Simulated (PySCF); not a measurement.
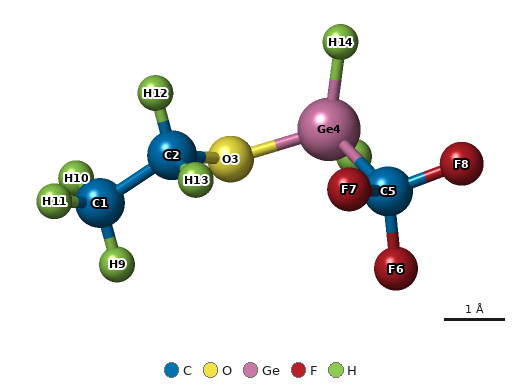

*The structure (ball-and-stick view, seen at a tilt; atoms are numbered from 1 in the order of the input). Sticks mark near contacts.*

Bond lengths as drawn: C–C 1.52 Å, C–F 1.34 to 1.35 Å, C–Ge 2.03 Å, C–H 1.09 to 1.10 Å, C–O 1.43 Å, Ge–H 1.49 to 1.51 Å and Ge–O 1.72 Å.

## Run report: C₃H₇F₃GeO, NMR shielding calculation

- system: C₃H₇F₃GeO, SMILES CC[O][GeH2][C](F)(F)F
- method: GIAO wB97X/pcSseg-1 NMR shielding, non-relativistic, gas phase (PySCF 2.14.0)

The geometry comes from this level: GFN2-xTB. It belongs to a series of runs on one base structure; here: wB97X/pcSseg-1; aux def2-universal-jkfit. Figures and captions count atoms from 1; the log counts them from 0 in places.

The program's output:
```
final grid: 130288 points
cycle   1  E = -2569.6890426571  dE =  4.872e-01  |g| = 1.421e+00  |ddm| = 3.375e+00
cycle   2  E = -2569.6134087268  dE =  7.563e-02  |g| = 1.608e+00  |ddm| = 1.472e+00
cycle   3  E = -2569.9704124946  dE = -3.570e-01  |g| = 1.241e-01  |ddm| = 8.448e-01
cycle   4  E = -2569.9725670429  dE = -2.155e-03  |g| = 6.363e-02  |ddm| = 1.049e-01
cycle   5  E = -2569.9731875035  dE = -6.205e-04  |g| = 1.161e-02  |ddm| = 4.313e-02
cycle   6  E = -2569.9732136749  dE = -2.617e-05  |g| = 4.310e-03  |ddm| = 1.137e-02
cycle   7  E = -2569.9732170167  dE = -3.342e-06  |g| = 9.228e-04  |ddm| = 3.861e-03
cycle   8  E = -2569.9732172260  dE = -2.094e-07  |g| = 3.582e-04  |ddm| = 1.296e-03
cycle   9  E = -2569.9732172583  dE = -3.223e-08  |g| = 7.645e-05  |ddm| = 4.535e-04
cycle  10  E = -2569.9732172602  dE = -1.914e-09  |g| = 2.374e-05  |ddm| = 1.397e-04
cycle  11  E = -2569.9732172603  dE = -1.510e-10  |g| = 8.785e-06  |ddm| = 3.206e-05
converged SCF energy = -2569.9732172603

GIAO shielding tensors (ppm)
atom      isotropic    diamagn.    paramagn.     s11        s22        s33       span
  0 C      168.754     246.496     -77.742    150.324    167.651    188.287     37.963
  1 C      123.508     244.626    -121.118     90.728    107.506    172.290     81.562
  2 O      320.488     404.211     -83.723    286.950    329.809    344.704     57.754
  3 Ge    1403.345    2755.357   -1352.012   1287.248   1377.543   1545.245    257.997
  4 C       51.529     250.143    -198.613     46.332     49.910     58.346     12.014
  5 F      248.027     475.729    -227.703    150.149    255.006    338.925    188.775
  6 F      248.128     478.595    -230.467    150.784    251.460    342.139    191.356
  7 F      250.385     471.331    -220.946    153.046    262.582    335.527    182.481
  8 H       30.222      30.219       0.003     26.194     29.175     35.296      9.103
  9 H       30.239      28.973       1.266     26.342     28.459     35.914      9.572
 10 H       30.826      28.075       2.751     26.734     27.677     38.066     11.333
 11 H       27.856      30.881      -3.025     22.721     27.671     33.177     10.456
 12 H       27.597      32.717      -5.120     21.148     29.849     31.795     10.647
 13 H       26.642      28.406      -1.764     20.248     22.044     37.634     17.386
 14 H       26.975      28.659      -1.684     20.222     22.254     38.448     18.226
```

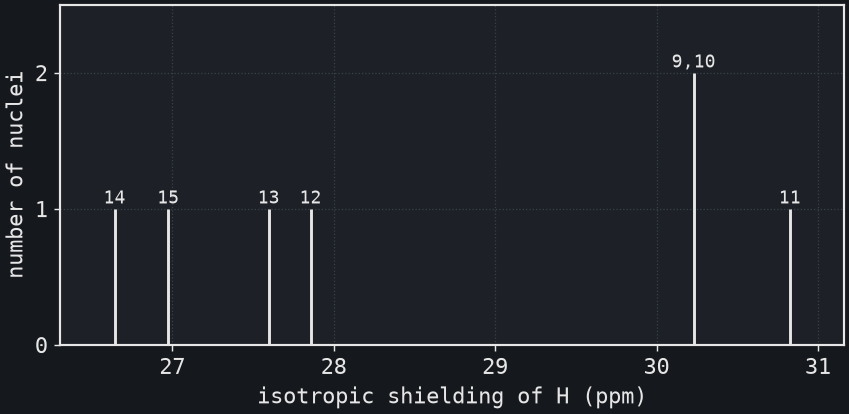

*Isotropic shieldings of the hydrogen nuclei in this fixed geometry, labelled by atom number; shielding grows to the right, so chemical shift grows to the left.*

The least shielded is H14 (26.6 ppm), the most shielded H11 (30.8 ppm).

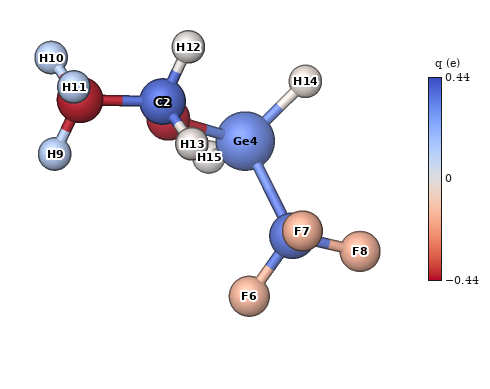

*ESP-fitted charges, as the colour of each atom (ball-and-stick view, seen at a tilt; atoms are numbered from 1 in the order of the input).*

By element: C −0.42 to +0.38, O −0.42, Ge +0.33, F −0.18 to −0.16 and H −0.03 to +0.11 e.

The run was set up as follows.

Input:
```
{"job": {"kind": "nmr", "xc": "wB97X", "basis": "pcSseg-1", "pop": true, "scf": {"aux": "def2-universal-jkfit"}}, "charge": 0, "multiplicity": 1}
C     -2.387108    -0.616290     0.643630
C     -1.194123     0.310652     0.483288
O     -0.503367    -0.057279    -0.711036
Ge     1.027360     0.445059    -1.324882
C      2.454971    -0.063386     0.030447
F      2.638249    -1.393394     0.084950
F      2.121519     0.327910     1.277885
F      3.656093     0.480188    -0.222388
H     -2.048740    -1.646859     0.708769
H     -3.048392    -0.522949    -0.213590
H     -2.932677    -0.360683     1.547840
H     -1.529902     1.350422     0.404432
H     -0.531361     0.223938     1.350571
H      1.135466     1.938588    -1.538131
H      1.137598    -0.407926    -2.543697
```

The first line tells a small driver script what to run in PySCF; the rest is the geometry in Å.

Launched with:
```bash
OMP_NUM_THREADS=1 python <driver script> task.json out
```

Key numbers:

| quantity | value |
| --- | --- |
| outcome | converged |
| total energy | −2569.973217 hartree |
| HOMO | −10.55 eV |
| LUMO | 2.28 eV |
| dipole moment | 2.12 D |
| isotropic shielding, C | 51.5 to 168.8 ppm |
| isotropic shielding, O | 320.5 ppm |
| isotropic shielding, Ge | 1403.3 ppm |
| isotropic shielding, F | 248.0 to 250.4 ppm |
| isotropic shielding, H | 26.6 to 30.8 ppm |
| hardware | 1 CPU thread, shared host |
| wall time | 62 s |
| peak memory | 1.1 GiB |

Remarks:

Settings chosen away from the usual ones: wB97X/pcSseg-1; aux def2-universal-jkfit. Spin–orbit coupling is left out, which matters for the heavy atoms.

Hardware: one thread of Arm Neoverse N1. The machine was shared with other jobs.
